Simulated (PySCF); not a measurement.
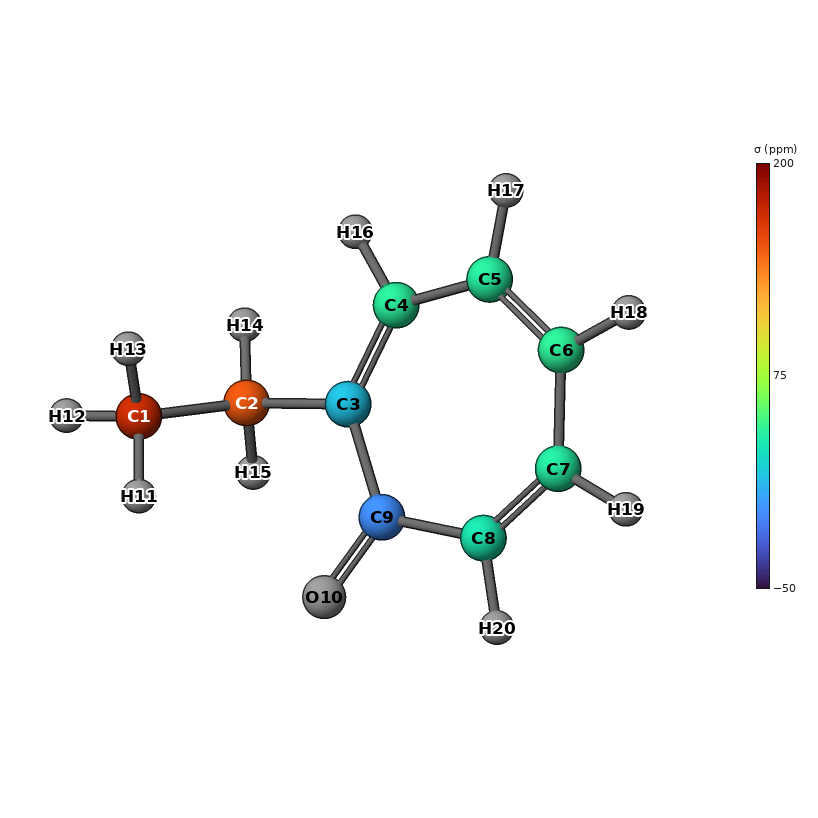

Atoms are coloured by their isotropic NMR shieldings (C only, the others grey). Computed geometry: PBE0-D3(BJ)/def2-SVP optimisation. No frequency run is at hand to confirm it as a minimum. Level of theory: GIAO PBE0/pcSseg-1 NMR shielding, non-relativistic, IEF-PCM water (PySCF 2.14.0).

Give the isotropic NMR shieldings of the C atoms atom by atom.

```csv
atom,σ (ppm)
C1,169.1
C2,149.8
C3,15.8
C4,41.9
C5,40.9
C6,42.8
C7,40.7
C8,35.4
C9,−3.2
```

The PBE0/pcSseg-1 NMR shielding run behind this (20 atoms in its input) took 64 s on one thread (processor not recorded).
